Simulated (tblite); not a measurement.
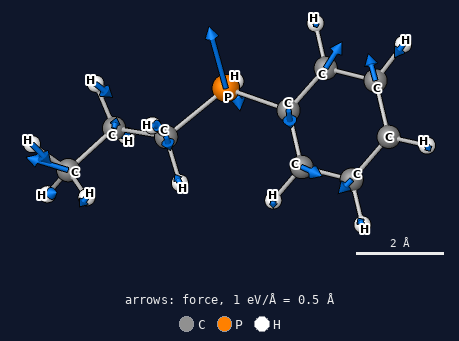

Starting geometry of C₉H₁₃P with the computed forces as blue arrows. Style: ball-and-stick. Shown at a tilt.

Method: GFN2-xTB geometry optimisation, gas phase (tblite 0.8.0). 

Q: What follows when this structure is relaxed?

A: It isn't relaxed: the largest force vector, on the P atom, is 3.20 eV/Å. The final displacements have little in common with the starting forces (cosine between the two patterns 0.09). Over 189 geometry steps the energy falls by 30.2 kcal/mol. An H atom moves most after the best rigid fit: 1.76 Å. Largest moves by element: H 1.76 Å, C 0.89 Å, P 0.76 Å. Near-neighbour distances that change, for instance: C–H 1.142 → 1.088 Å, C–H 1.107 → 1.081 Å, C–P 1.841 → 1.867 Å, C–H 1.116 → 1.093 Å. Among the angles between lasting bonds that change: C–P–H 115.5° → 95.0°, C–P–H 115.4° → 95.1°, C–P–C 107.2° → 97.5°. Among other motions, torsion angles change about C–C by about 50°. Cost: 1.8 s on 1 thread of Arm Neoverse V1, with other jobs on the host.
